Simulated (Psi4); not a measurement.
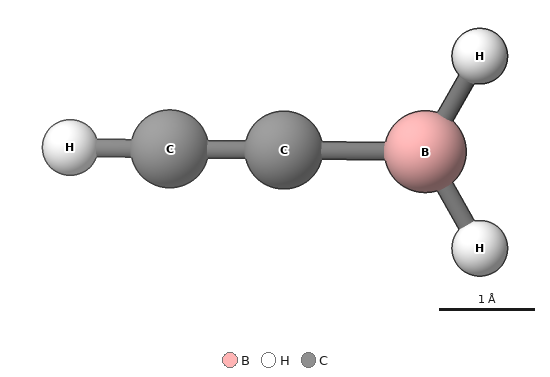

*The structure (ball-and-stick view, seen on its broad side).*

# Run report: C2H3B, property calculation

- system: C2H3B (BH2(CCH)), SMILES [H]B([H])C#C
- method: TPSS/6-311+G**, RKS (Psi4 1.11)

The geometry comes from this level: GFN2-xTB.

## Input (calc.py)
```python
import psi4

psi4.set_memory(1600000000)
psi4.set_num_threads(1)
psi4.core.set_output_file('run.log', False)

m = psi4.geometry("""
0 1
B      0.568000     0.981560     0.005360
H      1.733690     0.971960     0.100340
H     -0.021130     1.988210    -0.085920
C     -0.181700    -0.313780    -0.000530
C     -0.784880    -1.359230    -0.006870
H     -1.313990    -2.268710    -0.012390
units angstrom
symmetry c1
""")

psi4.set_options(dict(reference='rks', puream=True, scf_type='pk', dft_radial_points=99, dft_spherical_points=590))

e, wfn = psi4.energy('tpss/6-311+G**', return_wfn=True)
psi4.oeprop(wfn, 'DIPOLE', 'QUADRUPOLE', 'MULLIKEN_CHARGES', 'LOWDIN_CHARGES')
print(f'total energy {e:.8f} hartree = {e * 27.211386:.5f} eV')
for k, v in sorted(psi4.core.scalar_variables().items()):
    print(f'{k:45s} {v:18.10f}')
```

Launched with:
```bash
python calc.py
```

## The program's output
```
=> Loading Basis Set <=

    Name: 6-311+G**
    Role: ORBITAL
    Keyword: BASIS

         ---------------------------------------------------------
                                   SCF
                              RKS Reference
                        1 Threads,   1525 MiB Core
         ---------------------------------------------------------

  ==> Geometry <==

    Molecular point group: c1
    Full point group: C1

    Geometry (in Angstrom), charge = 0, multiplicity = 1:

       Center              X                  Y                   Z               Mass
    ------------   -----------------  -----------------  -----------------  -----------------
         B            0.697992750282     1.206969644815     0.006089482255    11.009305360000
         H            1.863682750282     1.197369644815     0.101069482255     1.007825032230
         H            0.108862750282     2.213619644815    -0.085190517745     1.007825032230
         C           -0.051707249718    -0.088370355185     0.000199482255    12.000000000000
         C           -0.654887249718    -1.133820355185    -0.006140517745    12.000000000000
         H           -1.183997249718    -2.043300355185    -0.011660517745     1.007825032230

  Running in c1 symmetry.

  Rotational constants: A =      8.06712  B =      0.30349  C =      0.29249 [cm^-1]
  Rotational constants: A = 241846.17359  B =   9098.39083  C =   8768.51735 [MHz]
  Nuclear repulsion =   47.010411207859988

  Charge       = 0
  Multiplicity = 1
  Electrons    = 20
  Nalpha       = 10
  Nbeta        = 10

  ==> Algorithm <==

  SCF Algorithm Type is PK.
  DIIS enabled.
  MOM disabled.
  Fractional occupation disabled.
  Guess Type is SAD.
  Energy threshold   = 1.00e-06
  Density threshold  = 1.00e-06
  Integral threshold = 1.00e-12

  ==> Primary Basis <==

  Basis Set: 6-311+G**
    Blend: 6-311+G**
    Number of shells: 42
    Number of basis functions: 84
    Number of Cartesian functions: 87
    Spherical Harmonics?: true
    Max angular momentum: 2

  ==> DFT Potential <==

   => LibXC <=

    Version 7.1.2

   => Composite Functional: TPSS <=

    TPSS Meta-GGA XC Functional

    Deriv               =              1
    GGA                 =           TRUE
    Meta                =           TRUE

    Exchange Hybrid     =          FALSE
    MP2 Hybrid          =          FALSE

   => Exchange Functionals <=

    1.0000   XC_MGGA_X_TPSS

   => Correlation Functionals <=

    1.0000   XC_MGGA_C_TPSS

   => LibXC Density Thresholds  <==

    XC_MGGA_C_TPSS:  1.00E-15
    XC_MGGA_X_TPSS:  1.00E-15

   => Molecular Quadrature <=

    Radial Scheme          =       TREUTLER
    Pruning Scheme         =           NONE
    Nuclear Scheme         =       TREUTLER

    Blocking Scheme        =         OCTREE
    BS radius alpha        =              1
    Pruning alpha          =              1
    Radial Points          =             99
    Spherical Points       =            590
    Total Points           =         338836
    Total Blocks           =           2454
    Max Points             =            256
    Max Functions          =             84
    Weights Tolerance      =       1.00E-15

  ==> Integral Setup <==

  Using in-core PK algorithm.
   Calculation information:
      Number of atoms:                   6
      Number of AO shells:              42
      Number of primitives:             75
      Number of atomic orbitals:        87
      Number of basis functions:        84

      Integral cutoff                 1.00e-12
      Number of threads:                 1

  Performing in-core PK
  Using 12748470 doubles for integral storage.
  We computed 390221 shell quartets total.
  Whereas there are 408156 unique shell quartets.

  ==> DiskJK: Disk-Based J/K Matrices <==

    J tasked:                  Yes
    K tasked:                   No
    wK tasked:                  No
    Memory [MiB]:              379
    Schwarz Cutoff:          1E-12

  Cached 33.3% of DFT collocation blocks in 0.591 [GiB].

  Minimum eigenvalue in the overlap matrix is 2.7568001119E-05.
  Reciprocal condition number of the overlap matrix is 3.9068934873E-06.
    Using symmetric orthogonalization.

  ==> Pre-Iterations <==

  SCF Guess: Superposition of Atomic Densities via on-the-fly atomic UHF (no occupation information).

   -------------------------
    Irrep   Nso     Nmo
   -------------------------
     A         84      84
   -------------------------
    Total      84      84
   -------------------------

  ==> Iterations <==

                        Total Energy        Delta E     RMS |[F,P]|

   @RKS iter SAD:  -102.00692764180133   -1.02007e+02   0.00000e+00
   @RKS iter   1:  -102.51662448814089   -5.09697e-01   8.77102e-03 DIIS/ADIIS
   @RKS iter   2:  -102.14343721313027    3.73187e-01   1.19978e-02 DIIS/ADIIS
   @RKS iter   3:  -102.77786058156725   -6.34423e-01   3.57135e-03 DIIS/ADIIS
   @RKS iter   4:  -102.80039842849791   -2.25378e-02   2.69026e-03 DIIS/ADIIS
   @RKS iter   5:  -102.82729821598198   -2.68998e-02   4.20520e-04 DIIS/ADIIS
   @RKS iter   6:  -102.82813413818580   -8.35922e-04   1.08022e-04 DIIS/ADIIS
   @RKS iter   7:  -102.82819034839002   -5.62102e-05   5.15206e-06 DIIS
   @RKS iter   8:  -102.82819046145626   -1.13066e-07   1.06242e-06 DIIS
   @RKS iter   9:  -102.82819046655649   -5.10023e-09   2.27731e-07 DIIS
  Energy and wave function converged.

  ==> Post-Iterations <==

   Electrons on quadrature grid:
      Ntotal   =   19.9999999926 ; deviation = -7.384e-09

    Orbital Energies [Eh]
    ---------------------

    Doubly Occupied:

       1A    -10.005421     2A     -9.982861     3A     -6.605767
       4A     -0.711874     5A     -0.545322     6A     -0.483047
       7A     -0.365240     8A     -0.344035     9A     -0.286267
      10A     -0.255285

    Virtual:

      11A     -0.115353    12A     -0.005047    13A      0.002725
      14A      0.021831    15A      0.022805    16A      0.038777
      17A      0.040282    18A      0.078334    19A      0.082366
      20A      0.089080    21A      0.108116    22A      0.137150
      23A      0.145576    24A      0.147551    25A      0.149560
      26A      0.173444    27A      0.196305    28A      0.224021
      29A      0.230222    30A      0.343989    31A      0.388839
      32A      0.395296    33A      0.426851    34A      0.495753
      35A      0.534871    36A      0.539518    37A      0.562163
      38A      0.565076    39A      0.631553    40A      0.661256
      41A      0.683599    42A      0.724372    43A      0.763115
      44A      0.809573    45A      0.851670    46A      0.967027
      47A      1.030202    48A      1.050768    49A      1.104470
      50A      1.133832    51A      1.203343    52A      1.240170
      53A      1.276708    54A      1.325314    55A      1.501198
      56A      1.527347    57A      1.569063    58A      1.589070
      59A      1.738781    60A      1.804952    61A      1.826940
      62A      1.863980    63A      1.877695    64A      1.986477
      65A      2.007935    66A      2.198684    67A      2.418491
      68A      2.467076    69A      2.520585    70A      2.610728
      71A      2.628626    72A      2.686991    73A      2.715752
      74A      2.727115    75A      2.908064    76A      2.930136
      77A      2.956823    78A      2.995301    79A      3.270942
      80A      3.359725    81A      3.789386    82A     14.686637
      83A     23.552881    84A     25.014910

    Final Occupation by Irrep:
              A
    DOCC [    10 ]
    NA   [    10 ]
    NB   [    10 ]

  @RKS Final Energy:  -102.82819046655649

   => Energetics <=

    Nuclear Repulsion Energy =             47.0104112078599883
    One-Electron Energy =                -229.5116312415871676
    Two-Electron Energy =                  95.6788482234918547
    DFT Exchange-Correlation Energy =     -16.0058186563211642
    Empirical Dispersion Energy =           0.0000000000000000
    VV10 Nonlocal Energy =                  0.0000000000000000
    Total Energy =                       -102.8281904665564923

Computation Completed

Properties will be evaluated at   0.000000,   0.000000,   0.000000 [a0]

Properties computed using the SCF density matrix

 Multipole Moments:

 ------------------------------------------------------------------------------------
     Multipole            Electronic (a.u.)      Nuclear  (a.u.)        Total (a.u.)
 ------------------------------------------------------------------------------------

 L = 1.  Multiply by 2.5417464519 to convert [e a0] to [Debye]
 Dipole X            :         -0.2702698            0.0735954           -0.1966744
 Dipole Y            :         -0.4690207            0.1311336           -0.3378871
 Dipole Z            :         -0.0002084           -0.0018526           -0.0020610
 Magnitude           :                                                    0.3909639

 ------------------------------------------------------------------------------------

	total time  =         49 seconds =       0.82 minutes

Properties will be evaluated at   0.000000,   0.000000,   0.000000 [a0]
OEProp: No title given, name of density matrix used for the following properties is 'SCF density'

 Multipole Moments:

 ------------------------------------------------------------------------------------
     Multipole            Electronic (a.u.)      Nuclear  (a.u.)        Total (a.u.)
 ------------------------------------------------------------------------------------

 L = 1.  Multiply by 2.5417464519 to convert [e a0] to [Debye]
 Dipole X            :         -0.2702698            0.0735954           -0.1966744
 Dipole Y            :         -0.4690207            0.1311336           -0.3378871
 Dipole Z            :         -0.0002084           -0.0018526           -0.0020610
 Magnitude           :                                                    0.3909639

 L = 2.  Multiply by 1.3450342976 to convert [e a0^2] to [Debye ang]
 Quadrupole XX       :        -49.5934150           35.3974269          -14.1959881
 Quadrupole XY       :        -46.7233455           48.5186418            1.7952963
 Quadrupole XZ       :         -0.9503587            0.8506693           -0.0996894
 Quadrupole YY       :       -103.3963716           91.2510927          -12.1452789
 Quadrupole YZ       :         -0.0471608            0.1238476            0.0766869
 Quadrupole ZZ       :        -13.9559984            0.0643517          -13.8916467
 Traceless XX        :          6.0551800           -6.8401969           -0.7850169
 Traceless YY        :        -47.7477766           49.0134689            1.2656923
 Traceless ZZ        :         41.6925966          -42.1732721           -0.4806755

 ------------------------------------------------------------------------------------
  Mulliken Charges: (a.u.)
   Center  Symbol    Alpha    Beta     Spin     Total
       1     B     2.53505  2.53505  0.00000 -0.07009
       2     H     0.49865  0.49865  0.00000  0.00270
       3     H     0.49864  0.49864  0.00000  0.00271
       4     C     2.91096  2.91096  0.00000  0.17809
       5     C     3.13216  3.13216  0.00000 -0.26433
       6     H     0.42454  0.42454  0.00000  0.15092

   Total alpha = 10.00000, Total beta = 10.00000, Total charge =  0.00000

  Lowdin Charges: (a.u.)
   Center  Symbol    Alpha    Beta     Spin     Total
       1     B     2.48739  2.48739  0.00000  0.02523
       2     H     0.49527  0.49527  0.00000  0.00945
       3     H     0.49526  0.49526  0.00000  0.00948
       4     C     3.05155  3.05155  0.00000 -0.10311
       5     C     3.00051  3.00051  0.00000 -0.00102
       6     H     0.47002  0.47002  0.00000  0.05997

  Total alpha = 10.00000, Total beta = 10.00000, Total charge = -0.00000
```

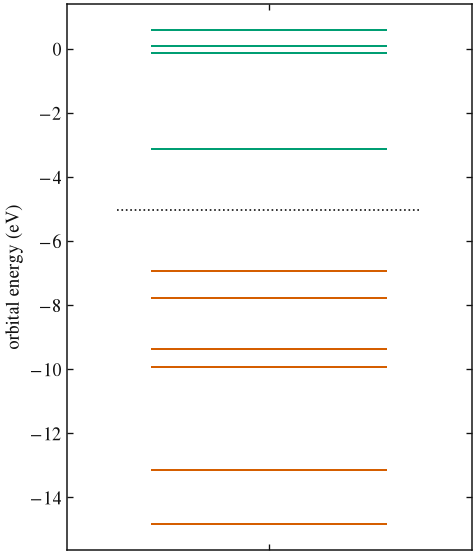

*Orbital energies near the frontier; the dotted line parts filled from empty levels, and levels within 0.02 eV of each other stand side by side.*

Highest filled −6.95 eV, lowest empty −3.14 eV, 3.81 eV apart.

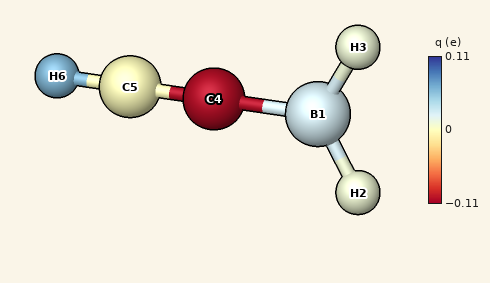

*Löwdin charges, as the colour of each atom (ball-and-stick view, seen at a tilt; atoms are numbered from 1 in the order of the input).*

By element: B +0.03, H +0.01 to +0.06 and C −0.10 to 0.00 e.

## Key numbers

- outcome: converged
- total energy: −102.828190 hartree
- basis functions: 84
- HOMO: −6.95 eV
- LUMO: −3.14 eV
- dipole moment: 0.99 D
- hardware: 1 thread of AMD EPYC (Zen 3), 16 GiB of memory available, shared host
- wall time: 52 s
- peak memory: 0.92 GiB
